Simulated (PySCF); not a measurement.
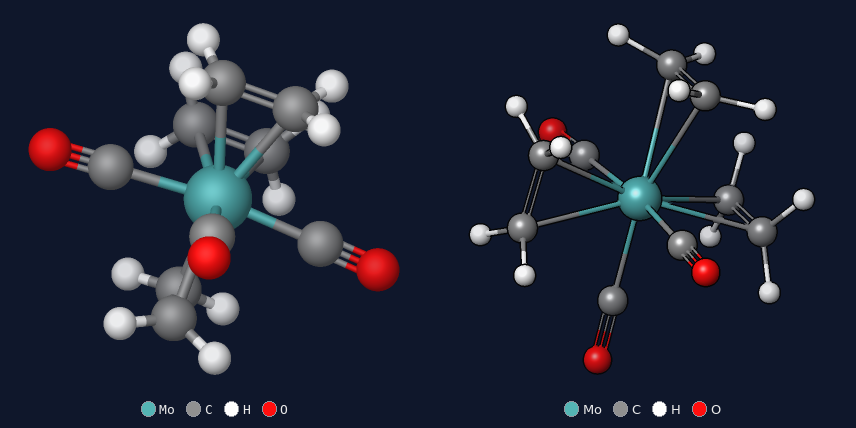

Two views of one molecule.

Charge 0, singlet. Computed geometry: PBE0-D3(BJ)/def2-SVP optimisation. No frequency run is at hand to confirm it as a minimum.

Identify the structure.

The molecule is C9H12MoO3. SMILES: `[O+]#[C-]->[Mo]123(<-[C-]#[O+])(<-[C-]#[O+])(<-[CH2]=[CH2]->1)(<-[CH2]=[CH2]->2)<-[CH2]=[CH2]->3`. Coordination, clear cases only: 3 C linear.

Timing: the PBE0-D3(BJ)/def2-SVP geometry optimisation behind this (25 atoms in its input) took 18 min (wall time) on 2 threads of AMD EPYC 9R45, with a peak memory of 2 GiB. The host was shared, so the time is rough.
